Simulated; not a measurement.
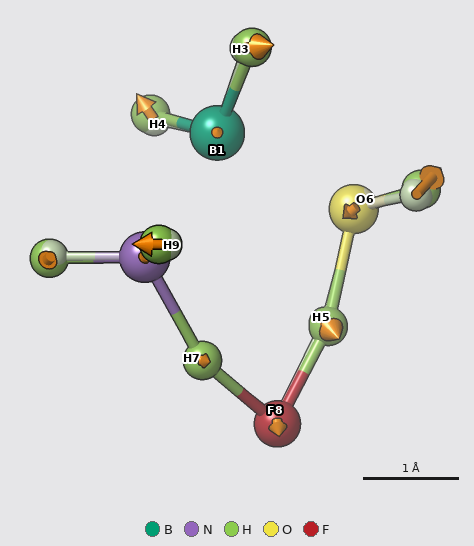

This is a constrained relaxation of BNH7OF. The starting structure is drawn faded, the final one solid; orange arrows show the displacements, 5 times their true length. The two geometries are superimposed by the best rigid fit.

Style: ball-and-stick. Shown from a free direction.

The reaction that was planned forms B1–O6, H5–F8, N2–H7 and breaks B1–N2, H5–O6, H7–F8 (atoms numbered from 1 in input order).

Method: RKS PBE0-D4/def2-SVP. (held fixed: the distance between atoms 1 (B) and 6 (O), the distance between atoms 5 (H) and 8 (F), the distance between atoms 2 (N) and 7 (H), the distance between atoms 1 (B) and 2 (N), the distance between atoms 5 (H) and 6 (O), the distance between atoms 7 (H) and 8 (F), counting from 1; force threshold 0.08 eV/Å; at most 120 steps)

Q: Atoms of which element are displaced furthest, and by how much?

A: Hydrogen: up to 0.13 Å, against 0.04 Å for oxygen.

Q: What happened in the run?

A: An H atom moves most after the best rigid fit: 0.13 Å. By element the largest moves are H 0.13 Å, O 0.04 Å, F 0.04 Å, N 0.02 Å, B 0.02 Å. Near-neighbour distances that change, for instance: B–H 1.171 → 1.212 Å, H–N 1.008 → 1.018 Å, H–O 0.956 → 0.964 Å. Bond angles that change, for instance: H–N–H 110.4° → 108.2°. The optimiser took 5 steps. The run took about 21 core-seconds on a shared host.
